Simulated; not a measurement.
## AlN (honeycomb monolayer): band edges against the vacuum level

How far do hybrids and GW move each band edge of AlN (honeycomb monolayer) on an absolute scale?

Method: density functionals and G0W0, plane waves, PAW, Coulomb interaction cut off across the vacuum.

### 1. Set-up

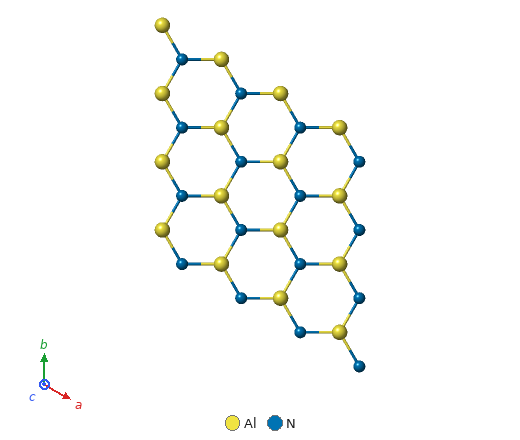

The cell as given, from above (aluminium yellow, nitrogen blue). 4×4×1 cells are drawn.

The cell holds 2 atoms: 1 Al and 1 N. Cell: a = 3.126 Å, b = 3.126 Å, c = 23.200 Å, α = 90.0°, β = 90.0°, γ = 120.0°. Vacuum lies along c.

Structure file:

```cif
data_structure
_symmetry_space_group_name_H-M 'P 1'
_symmetry_Int_Tables_number 1
_cell_length_a 3.1265
_cell_length_b 3.1265
_cell_length_c 23.2000
_cell_angle_alpha 90.000
_cell_angle_beta 90.000
_cell_angle_gamma 120.000
_cell_volume 196.39
loop_
_atom_site_label
_atom_site_type_symbol
_atom_site_fract_x
_atom_site_fract_y
_atom_site_fract_z
_atom_site_occupancy
Al1 Al 0.33333 0.66667 0.50000 1
N2 N 0.66667 0.33333 0.50000 1
```

The structure was relaxed with PBE. The runs that relaxed it are not among those shown. The Coulomb interaction is cut off across the vacuum.

### 2. PBE, 9×9×1 mesh

Levels along a band path, at the cheap level, show where the edges lie and whether the meshes to come will hold them.

This step: DFT, PBE, plane waves, PAW; PAW set soft_1.

input.yaml reads:

```yaml
crystal:
  lattice:
    - [3.1264613863, 0.0, 0.0]
    - [-1.5632306931, 2.7075949845, 0.0]
    - [0.0, 0.0, 23.2]
  atoms:
    - { symbol: Al, position: [0.3333333333, 0.6666666667, 0.5000000517] }
    - { symbol: "N", position: [0.6666666667, 0.3333333333, 0.4999999483] }
  periodic: [true, true, false]
kpoints:
  mp_grid: { grid: [9, 9, 1] }
  band_path:
    path:
      - [0, 0, 0]
      - [0.5, 0, 0]
      - [0.3333333333333, 0.3333333333333, 0]
      - [0, 0, 0]
    npoints: 10
hamiltonian:
  xc: pbe
  pseudopotentials: { kind: paw, paw: { folder: soft_1 } }
scf:
  occupations: { method: fermi_dirac, width: 0.02 }
  n_extra_bands: 4
output:
  eigenvalues: true
  write_density: true
  write_potential: true
  elf: true
  volumetric_format: npy
```

Started as:

```sh
> dft run input.yaml --threads 4 --pin off --max-ram 17510MiB --backend cpu --events-out ev --progress --plain --runs-dir out
```

Numbers of over 12 decimals in the logs are rounded to 6 here.

The program printed:

```text
Warning: the atoms were moved onto the symmetric positions of the space group found under crystal.symmetry.tolerance 1.0e-5 (fractional; no operation is sought that the atoms, as they stand in a round, miss by more than twice it, and no atom is moved by as much as it), and the run uses the moved positions. Before a round's move an operation carried an atom to 2.40e-6 Å from where it should land, the largest such dist [...]
scf.n_extra_bands = 4 over 4 filled bands (N_el = 8.0): the run solves 8 bands
Engine: dft, aarch64-unknown-linux-gnu
Pseudopotentials: kind: paw
Pseudopotential: Al, paw, valence charge 3, recommended cutoff 420 eV (normal), soft_1/Al.paw
Pseudopotential: N, paw, valence charge 5, recommended cutoff 420 eV (normal), soft_1/N.paw
Functional definition: PBE
  parameter kappa = 0.804
  parameter beta = 0.066725
  exchange = pbe_x(kappa = kappa, mu = beta*pi^2/3)
  correlation = pbe_c(beta = beta)
Crystal: 2 atoms, lattice volume = 196.392 Å³
Basis set: ecut = 420 eV, 3809 PW (Γ)
Bands: 8, of which v1, the nominal top of the filled ones, is band 4 counted from 1 (3 counted from 0)
Symmetry: 12 space group operations
Space group: P-6m2 (ITA 187), of the structure as read, at distance tolerance 5.8e-5 Å
k-points: 12 of 81 (time reversal used)
Non-local potential: Al, projectors of the file, l = 0: 2, l = 1: 2, l = 2: 1
Non-local potential: N, projectors of the file, l = 0: 2, l = 1: 2, l = 2: 1
PAW form: soft (Blöchl's): semilocal exchange-correlation on the pseudo side does not see the compensation charge
PAW one-centre angular grid: Al, 110 points (default); XC on 64 Gauss nodes
PAW one-centre angular grid: N, 110 points (default); XC on 64 Gauss nodes
Initial density: superposition of atomic densities (neutral atoms: chi_scale 0, normalization atom)
Initial wavefunctions: pseudopotential atomic-orbital guess
Functional: x = pbe(κ = 0.804, μ = 0.219515), c = pbe(β = 0.066725)
SCF iter   1: F=—  HF=-927.118324 eV  |F-HF|=—  |Δ(HF+E_count)|=         —  Δρ=6.84e-2  dr2=1.28e1  ethr=3.10e-3  ⟨swp⟩=10.8  Hψ=1242  notcnv=0
preconditioner: auto → none  [insulator: Δε(μ)=6.060 eV  Ē_g=15.221 eV  σ=0.020 eV  W_gap=1.00  n_scr=10 (ndim 8)  ℏωp=7.5 eV  f_vac=0.744  D(μ)=0.00/eV (n_scr^D=0)  ε∞_Penn≈1.2]
SCF iter   2: F=—  HF=-924.210848 eV  |F-HF|=—  |Δ(HF+E_count)|=    2.91e0  Δρ=4.81e-2  dr2=3.52e0  ethr=3.10e-3  ⟨swp⟩=4.9  Hψ=443  notcnv=0
SCF iter   3: F=—  HF=-923.280641 eV  |F-HF|=—  |Δ(HF+E_count)|=   9.30e-1  Δρ=1.05e-2  dr2=1.63e-1  ethr=3.10e-3  ⟨swp⟩=3.6  Hψ=335  notcnv=0
SCF iter   4: F=—  HF=-923.250869 eV  |F-HF|=—  |Δ(HF+E_count)|=   2.98e-2  Δρ=3.08e-3  dr2=3.30e-2  ethr=2.04e-3  ⟨swp⟩=4.7  Hψ=304  notcnv=0
SCF iter   5: F=—  HF=-923.241698 eV  |F-HF|=—  |Δ(HF+E_count)|=   9.17e-3  Δρ=1.18e-3  dr2=4.88e-3  ethr=4.13e-4  ⟨swp⟩=3.4  Hψ=215  notcnv=0
SCF iter   6: F=—  HF=-923.240135 eV  |F-HF|=—  |Δ(HF+E_count)|=   1.56e-3  Δρ=1.52e-4  dr2=5.44e-5  ethr=6.10e-5  ⟨swp⟩=4.0  Hψ=222  notcnv=0
SCF iter   7: F=—  HF=-923.240104 eV  |F-HF|=—  |Δ(HF+E_count)|=   3.01e-5  Δρ=4.44e-5  dr2=7.10e-6  ethr=6.80e-7  ⟨swp⟩=2.5  Hψ=182  notcnv=0
SCF iter   8: F=-923.240102 eV  HF=-923.240102 eV  |F-HF|=3.98e-9  |Δ(HF+E_count)|=   1.97e-6  Δρ=3.94e-6  dr2=1.36e-8  ethr=1.25e-9  ⟨swp⟩=6.2  Hψ=877  notcnv=0
SCF 1 converged in 8 iterations: F = -923.240102 eV  dr2 = 1.36e-8
[...]
NSCF: frozen V_eff on 31 k-points
WARN: The output density's exchange-correlation potential varies sharply where the density is thin. Do not read a vacuum level from v_tot or v_xc, or from such a field of the output density. On a cell that repeats whose density bears no net charge and no dipole along the vacuum's axis use v_es (v_loc + v_h of the components); under efield.dipole_correction with no amplitude use v_es + v_field, which holds any externa [...]
SCF converged after 8 iterations
Free energy (F): -923.240102 eV
Harris-Foulkes:  -923.240102 eV  (|F-HF|=3.98e-9)
Internal energy: -923.240102 eV  (E = F + TS)
E sigma→0 (E₀):  -923.240102 eV
Fermi energy:    -3.858906 eV
--- Per-component energies (eV) ---
  E_band       = -80.289777
  E_kinetic    = 153.000333
  E_local      = -3797.040377  (includes V_loc(G=0)·N_el)
  E_nonlocal   = 45.117852
  E_hartree    = 1823.620327
  E_xc         = -97.289874
  E_vxc        = -104.497367  (∫ρ·V_xc dr)
  E_paw        = -597.888912  (= ΣΔE_a)
  E_vpaw       = -24.109474  (= ΣTr[D̂ρ^β])
  E_aug_tail   = 0.000868  (compensation charges beyond the density's cutoff)
  E_ewald      = 1547.239682
  E_smearing   = -0.000000  (= −TS)
  E_closure    = 0.000000  (closes the sum)
  Σ components = -923.240102   (vs F -923.240102, Δ=0.00e0)
--- Band table (eV; the first three rows and the last of 12) ---
  k-point 0: bands = ["-18.9887", "-7.5693", "-6.0321", "-6.0321", "-2.4131", "-0.4459 (-0.4517°)", "0.1763", "0.6965"]
  k-point 1: bands = ["-18.8580", "-7.4016", "-6.6742", "-6.1285", "-1.9774", "-0.2480 (-0.2524°)", "0.4627", "0.9128"]
  k-point 2: bands = ["-18.4993", "-7.9734", "-6.9275", "-6.3584", "-1.0666", "0.2435 (0.2424°)", "1.2497", "1.5189"]
  k-point 11: bands = ["-17.4203", "-9.1449", "-8.9152", "-5.3187", "0.7131", "2.7670", "2.9793", "3.8243"]
  ° read free of the cell's end (the report's vacuum.weakly_bound_levels)
```

Elapsed: 1.8 s, on 4 threads of Arm Neoverse V1, shared host; peak memory 0.4 GiB; 6.3 s of CPU time.

Numbers from this step:

| Item | Value |
| --- | --- |
| filled bands | 4 |
| gap | 2.906 eV |
| valence top at | K |
| conduction bottom at | Γ |
| least direct gap | 3.619 eV |
| cell height | 23.20 Å |
| thickness between outer atoms | 1.78e-15 Å |
| ionisation potential (top face) | 5.319 eV |
| electron affinity (top face) | 2.413 eV |

The gap is indirect, with the least direct gap 0.71 eV higher.

Table of planar mean of the electrostatic potential energy by height above the sheet's middle:

| height above the sheet's middle (Å) | planar mean of the electrostatic potential energy (eV) |
| --- | --- |
| -4 | -5.9e-4 |
| -3 | -0.0104 |
| -2 | -0.176 |
| -1 | -2.90 |
| 0 | -14.0 |
| 1 | -2.90 |
| 2 | -0.176 |
| 3 | -0.0104 |
| 4 | -5.9e-4 |

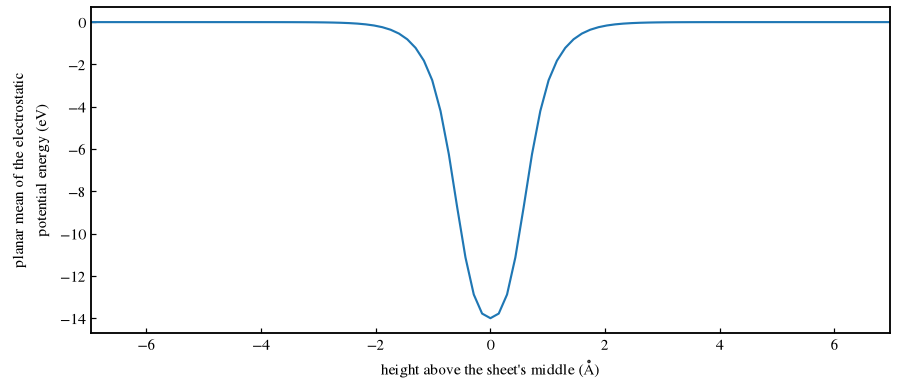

Planar mean of the electrostatic potential energy, plotted against height above the sheet's middle.

### 3. r2SCAN, 9×9×1 mesh

The meta-GGA depends on the orbitals through the kinetic-energy density, which usually opens the gap somewhat.

This step: DFT, r2SCAN, plane waves, PAW; PAW set soft_1.

input.yaml, the sections that differ from step 2:

```yaml
kpoints:
  mp_grid: { grid: [9, 9, 1] }
  band_path:
    path: [[0.0, 0.0, 0.0], [0.5, 0.0, 0.0], [0.3333333333, 0.3333333333, 0.0]]
    npoints: 1
hamiltonian:
  xc: r2scan
  pseudopotentials: { kind: paw, paw: { folder: soft_1 } }
scf:
  occupations: { method: fixed }
  n_extra_bands: 4
# crystal, output: as in step 2
```

The program printed:

```text
[...]
Crystal: 2 atoms, lattice volume = 196.392 Å³
Basis set: ecut = 500 eV, 4957 PW (Γ), exchange–correlation on 96×96×720 points (64 copies of the dense FFT grid, shifted against one another)
Bands: 8, of which v1, the nominal top of the filled ones, is band 4 counted from 1 (3 counted from 0)
Symmetry: 12 space group operations
[...]
k-points: 12 of 81 (time reversal used)
[...]
SCF iter   1: F=—  HF=-930.712467 eV  |F-HF|=—  |Δ(HF+E_count)|=         —  Δρ=6.54e-2  dr2=1.19e1  dr2_τ=9.57e-1  ethr=3.10e-3  ⟨swp⟩=6.5  Hψ=790  notcnv=0  defer=23
[...]
SCF iter   8: F=-927.299041 eV  HF=-927.299041 eV  |F-HF|=9.37e-10  |Δ(HF+E_count)|=   2.06e-8  Δρ=7.92e-7  dr2=2.07e-9  dr2_τ=3.17e-11  ethr=4.09e-10  ⟨swp⟩=2.8  Hψ=456  notcnv=0
SCF 1 converged in 8 iterations: F = -927.299041 eV  dr2 = 2.07e-9
[...]
NSCF: frozen V_eff on 3 k-points
[...]
SCF converged after 8 iterations
Free energy (F): -927.299041 eV
[...]
Internal energy: -927.299041 eV  (E = F + TS)
E sigma→0 (E₀):  -927.299041 eV
Fermi energy:    -5.543612 eV
[...]
--- Band table (eV; the first three rows and the last of 12) ---
[...]
° read free of the cell's end (the report's vacuum.weakly_bound_levels)
```

Elapsed: 3.7 s, on 4 threads; peak memory 0.71 GiB.

This step gave:

- gap: 3.404 eV
- valence top at: K
- conduction bottom at: Γ
- least direct gap: 4.120 eV
- cell height: 23.20 Å
- thickness between outer atoms: 1.78e-15 Å
- ionisation potential (top face): 5.544 eV
- electron affinity (top face): 2.140 eV

The gap stands +0.50 eV against PBE.

### 4. HSE06, 6×6×1 mesh

The screened hybrid is the usual rung above semilocal functionals: a quarter of exact exchange, cut off beyond a few ångström.

This step: DFT, HSE06, plane waves, PAW; PAW set soft_1.

Changes to input.yaml since step 3:

```diff
@@ -10,3 +10,3 @@
 kpoints:
-  mp_grid: { grid: [9, 9, 1] }
+  mp_grid: { grid: [6, 6, 1] }
   band_path:
@@ -15,3 +15,3 @@
 hamiltonian:
-  xc: r2scan
+  xc: hse06
   pseudopotentials: { kind: paw, paw: { folder: soft_1 } }
@@ -20,7 +20,4 @@
   n_extra_bands: 4
+  convergence: { dr2_threshold: 1.0e-10 }
 output:
   eigenvalues: true
-  write_density: true
-  write_potential: true
-  elf: true
-  volumetric_format: npy
```

The program printed:

```text
[...]
davidson cushion auto → on  (no smearing: the cushion is to keep the highest requested band from converging to the state above it; pin scf.eigensolver.cushion to override)
Crystal: 2 atoms, lattice volume = 196.392 Å³
Basis set: ecut = 420 eV, 3809 PW (Γ)
Bands: 8, of which v1, the nominal top of the filled ones, is band 4 counted from 1 (3 counted from 0)
Symmetry: 12 space group operations
[...]
Free energy (F): -923.593853 eV
Frozen-core exchange: fock
[...]
Internal energy: -923.593853 eV  (E = F + TS)
E sigma→0 (E₀):  -923.593853 eV
Fermi energy:    -6.054410 eV
[...]
--- Band table (eV; the first three rows and the last of 7) ---
[...]
the weakly bound empty levels are not read free of the cell's end (exact_exchange)
```

The job ended after 14 s (4 threads; peak memory 0.83 GiB; 52 s of CPU time).

Numbers from this step:

* gap: 4.018 eV
* valence top at: K
* conduction bottom at: Γ
* least direct gap: 4.827 eV
* ionisation potential (top face): 6.054 eV
* electron affinity (top face): 2.037 eV

The gap stands +1.11 eV against PBE.

### 5. PBE0, 6×6×1 mesh

PBE0 differs from HSE06 by long-range exchange, so the pair shows what that tail is worth.

This step: DFT, PBE0, plane waves, PAW; PAW set soft_1.

Changes to input.yaml since step 4:

```diff
@@ -15,3 +15,3 @@
 hamiltonian:
-  xc: hse06
+  xc: pbe0
   pseudopotentials: { kind: paw, paw: { folder: soft_1 } }
@@ -20,4 +20,7 @@
   n_extra_bands: 4
-  convergence: { dr2_threshold: 1.0e-10 }
 output:
   eigenvalues: true
+  write_density: true
+  write_potential: true
+  elf: true
+  volumetric_format: npy
```

The program printed:

```text
[...]
Crystal: 2 atoms, lattice volume = 196.392 Å³
Basis set: ecut = 420 eV, 3809 PW (Γ)
Bands: 8, of which v1, the nominal top of the filled ones, is band 4 counted from 1 (3 counted from 0)
Symmetry: 12 space group operations
[...]
k-points: 7 of 36 (time reversal used)
[...]
SCF 3 converged in 2 iterations: F = -923.824792 eV  dr2 = 1.12e-8
[...]
Free energy (F): -923.824792 eV
Frozen-core exchange: fock
[...]
Internal energy: -923.824792 eV  (E = F + TS)
E sigma→0 (E₀):  -923.824792 eV
Fermi energy:    -6.447023 eV
[...]
--- Band table (eV; the first three rows and the last of 7) ---
[...]
the weakly bound empty levels are not read free of the cell's end (exact_exchange)
```

The job ended after 15 s (4 threads; peak memory 0.81 GiB).

Numbers from this step:

```yaml
gap: 4.744 eV
valence_top_at: K
conduction_bottom_at: Γ
least_direct_gap: 5.552 eV
ionisation_potential_top_face: 6.447 eV
electron_affinity_top_face: 1.703 eV
```

The gap stands +1.84 eV against PBE.

### 6. G0W0@PBE, 66 bands, 6×6×1 mesh

G0W0 replaces the xc potential by the self-energy, built once from these orbitals. Only a window of levels is corrected, while the sums run over the empty bands that the input names. This step takes PAW set soft_1 files.

This step: G0W0 on PBE, plane waves, PAW; PAW set soft_1.

input.yaml reads:

```yaml
crystal:
  lattice:
    - [3.1264613863, 0.0, 0.0]
    - [-1.5632306931, 2.7075949845, 0.0]
    - [0.0, 0.0, 23.2]
  atoms:
    - { symbol: Al, position: [0.3333333333, 0.6666666667, 0.5000000517] }
    - { symbol: "N", position: [0.6666666667, 0.3333333333, 0.4999999483] }
  periodic: [true, true, false]
kpoints:
  mp_grid: { grid: [6, 6, 1] }
hamiltonian:
  xc: pbe
  pseudopotentials: { kind: paw, paw: { folder: soft_1 } }
scf:
  occupations: { method: fixed }
gw:
  n_empty_bands: 62
  ecut_chi: 27.0
  qp_bands: [v2, c2]
  qp_kpoints: band_edges
  screening: { model: contour_deformation }
```

The program printed:

```text
[...]
Crystal: 2 atoms, lattice volume = 196.392 Å³
Basis set: ecut = 420 eV, 3809 PW (Γ)
Bands: 8, of which v1, the nominal top of the filled ones, is band 4 counted from 1 (3 counted from 0)
Symmetry: 12 space group operations
[...]
k-points: 7 of 36 (time reversal used)
[...]
1     6     -0.0202    -2.2545    -1.2343    -4.2989  0.8916     0.7982     0.7899  root
[...]
6     3     -8.9131   -20.3370     3.9992   -15.0780  0.7403   -10.2259   -10.1729  root
     6     4     -5.3167   -19.5489     2.9264   -15.6268  0.7827    -6.3308    -6.3123  root
     6     5      0.7142    -3.9205    -2.9957    -8.3349  0.8219     2.1718     2.1329  root
     6     6      2.7684    -5.2378    -3.4132   -10.2377  0.7774     4.4497     4.3552  root
[key lines of the parts left out:]
SCF converged after 8 iterations
Free energy (F): -923.239321 eV
Fermi energy:    -5.316670 eV
```

The job ended after 5.3 s (4 threads; peak memory 0.49 GiB; 19 s of CPU time).

This step gave:

```
bands summed                                 : 66
plane waves in the screening matrix          : 73
G0W0 gap on the mesh                         : 4.962 eV
k of the valence top                         : 0.3333, 0.3333, 0
k of the conduction bottom                   : 0, 0, 0
starting gap on the mesh                     : 2.905 eV
least direct G0W0 gap on the computed points : 5.632 eV
```

The gap on the mesh goes from 2.90 eV to 4.96 eV, a correction of +2.06 eV. Between the two edge states, bare exchange in place of the xc potential would open the gap by 7.20 eV, and correlation takes back 5.14 eV.

[end of part 1 of 2]

[Paths, hosts, dates, memory and timing lines, banners, echoed tables and standing remarks are left out of the program output.]

[Logs are printed without paths, hosts, clocks, repeated set-up lines and the standing remarks that a program may print on its own settings, such as how far it seeks lower states.]

[Runs of the session that timed out or met a known fault of the program may be left out.]

[Cells called generated may have been cut or substituted from an entry of the Crystallography Open Database or the Materials Project.]

[Hosts, paths, dates, database ids (printed as entryN), source tags and the programs' standing remarks are cut or masked in the printed files.]
